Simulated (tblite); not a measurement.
# Frequency calculation, with input and output: C4H6F3Ge

The run: frequency calculation of C4H6F3Ge, multiplicity 2. Method and program: GFN2-xTB harmonic vibrations, gas phase (tblite 0.8.0).

It belongs to a series of runs on one base structure; here: H removed from Ge.

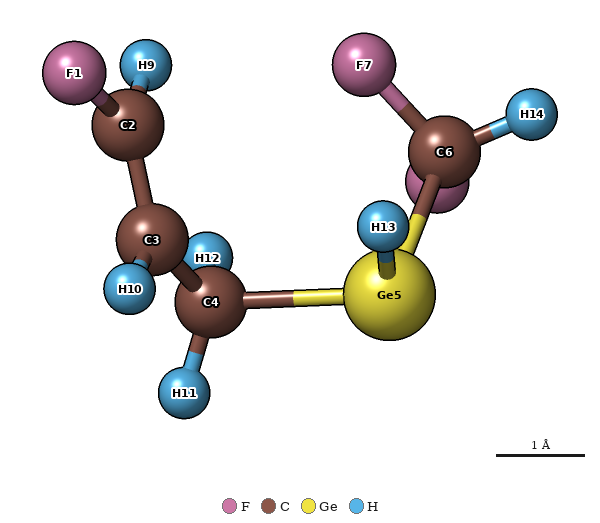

The input geometry (ball-and-stick view, seen at a tilt; atoms are numbered from 1 in the order of the input). Sticks mark near contacts. Bond lengths as drawn: C–C 1.34 to 1.45 Å, C–F 1.34 to 1.36 Å, C–Ge 2.08 to 2.10 Å, C–H 1.08 to 1.10 Å and Ge–H 1.59 Å.

## Input file
```
{"job": {"kind": "ir", "xc": "GFN2-xTB", "basis": "xTB"}, "charge": 0, "multiplicity": 2}
F     -2.783333     1.434000    -0.574316
C     -1.751941     0.585498    -0.668175
C     -1.551054    -0.354401     0.258500
C     -0.450732    -1.300737     0.228943
Ge     1.050656    -0.359171     1.362157
C      2.190925     0.501677    -0.148816
F      1.320552     1.124974    -0.994333
F      2.767546    -0.496690    -0.875075
H     -1.158726     0.749806    -1.554332
H     -2.228311    -0.395233     1.101569
H     -0.693970    -2.257973     0.677889
H     -0.004703    -1.430138    -0.753065
H      0.319060     0.976047     1.803033
H      2.973355     1.221868     0.113855
```

The first line tells a small driver script what to run in tblite; the rest is the geometry in Å.

Launched with:
```bash
OMP_NUM_THREADS=1 python <driver script> task.json out
```

## Log
```
mode    cm-1     km/mol
  1      17.0      1.91
  2      40.6      1.00
  3      84.3      1.16
  4     107.1      3.92
  5     160.2      1.11
  6     168.5      0.92
  7     240.1     23.80
  8     268.1      3.08
  9     285.0      6.82
 10     439.1      5.23
 11     455.5      9.86
 12     491.8      2.70
 13     505.4     14.35
 14     561.8     20.26
 15     624.9    126.67
 16     729.2      0.19
 17     744.3     23.06
 18     945.5     29.85
 19     984.4    156.09
 20     997.6      3.01
 21    1029.8     49.38
 22    1057.3     77.51
 23    1128.4    179.85
 24    1147.3     80.36
 25    1154.1     30.04
 26    1238.0     15.32
 27    1248.9      8.99
 28    1258.9      2.26
 29    1419.5      5.83
 30    1553.1    623.24
 31    1624.1    268.63
 32    2909.2     31.27
 33    3006.8      4.90
 34    3022.9     11.10
 35    3065.3      7.80
 36    3099.3     21.38
```

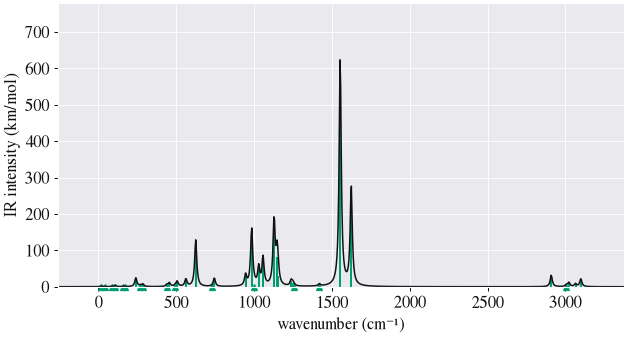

Harmonic infrared spectrum, unscaled: sticks (degenerate modes added up, dark ones marked on the axis) with a Lorentzian envelope of 16 cm⁻¹ full width, scaled to the tallest stick. 36 modes from 17 to 3099 cm⁻¹, none imaginary. The strongest line is at 1553 cm⁻¹ (623 km/mol).

## Results in brief

| quantity | value |
| --- | --- |
| outcome | converged |
| total energy | −753.0709 eV |
| zero-point energy | 54.0570 kcal/mol |
| hardware | 1 CPU thread, shared host |
| wall time | 0.77 s |
| peak memory | 0.18 GiB |

Hardware: one thread of Intel Xeon Platinum 8259CL. The machine was shared with other jobs.
